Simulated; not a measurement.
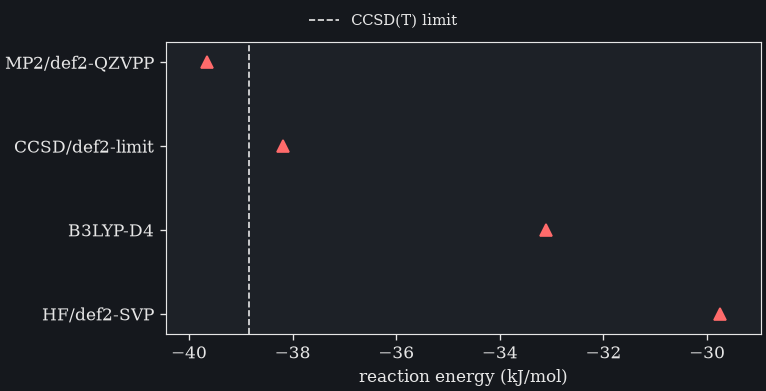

Electronic reaction energy of GaCl₂F ([F][Ga]([Cl])[Cl]) + HCl (Cl) → GaCl₃ ([Cl][Ga]([Cl])[Cl]) + HF (F) (SMILES in brackets) at several levels (functionals in def2-TZVPP unless a basis is named), isolated molecules at PBE0-D4 triple-zeta geometries, minima by their frequencies, no zero-point or thermal terms. The line is frozen-core CCSD(T) at the basis limit (MP2 extrapolated from triple and quadruple zeta, plus CCSD(T) less MP2 in a smaller set). The distance of MP2/def2-QZVPP and HF/def2-SVP to the limit includes basis error. The limit lies 6.0 kJ/mol from CCSD(T)/def2-TZVPP, so the line itself is uncertain by a part of that.

What range do the values span, the line included?

Answer. From −39.7 kJ/mol (MP2/def2-QZVPP) to −29.7 kJ/mol (HF/def2-SVP).

Which level comes closest to the line (CCSD(T) limit), and which misses most?

Answer. Closest CCSD/def2-limit (−38.2 kJ/mol), against −38.8 kJ/mol; farthest HF/def2-SVP (−29.7 kJ/mol).

Note: no scalar relativity up to krypton; outer-core shells are correlated without core-valence functions, which makes the correlated values less sure.
